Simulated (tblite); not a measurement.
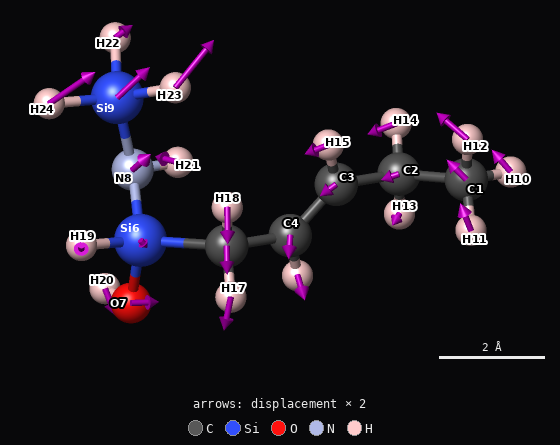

A relaxation of C$_{5}$H$_{15}$NOSi$_{2}$. The starting structure is drawn; purple arrows show the displacements, magnified 2 times. The two geometries are superimposed by the best rigid fit.

A ball-and-stick model, seen face on.

Theory: tblite 0.8.0, GFN2-xTB geometry optimisation, gas phase. 

Atoms of which element are displaced furthest, and by how much?

Answer. Hydrogen: up to 0.60 Å, against 0.44 Å for silicon.

Describe the change and its energy.

Answer. After 148 geometry steps the energy has fallen by 51.4 kJ/mol. The largest moves after the best rigid fit, 0.60 Å, are those of H atoms. Largest moves by element: H 0.60 Å, Si 0.44 Å, N 0.31 Å, O 0.29 Å, C 0.28 Å. Some distances before and after: Si–Si 2.776 → 3.112 Å, N–Si 1.679 → 1.735 Å, C–C 1.516 → 1.489 Å, O–Si 1.655 → 1.629 Å. Among the angles between lasting bonds that change: Si–N–Si 111.0° → 127.8°, O–Si–N 100.6° → 109.0°, C–Si–O 112.0° → 104.6°. Among other motions, groups turn about O–Si by about 30°. Cost: 2.9 s on 1 thread of AMD EPYC 7R43 64-Core Processor, with other jobs on the host.
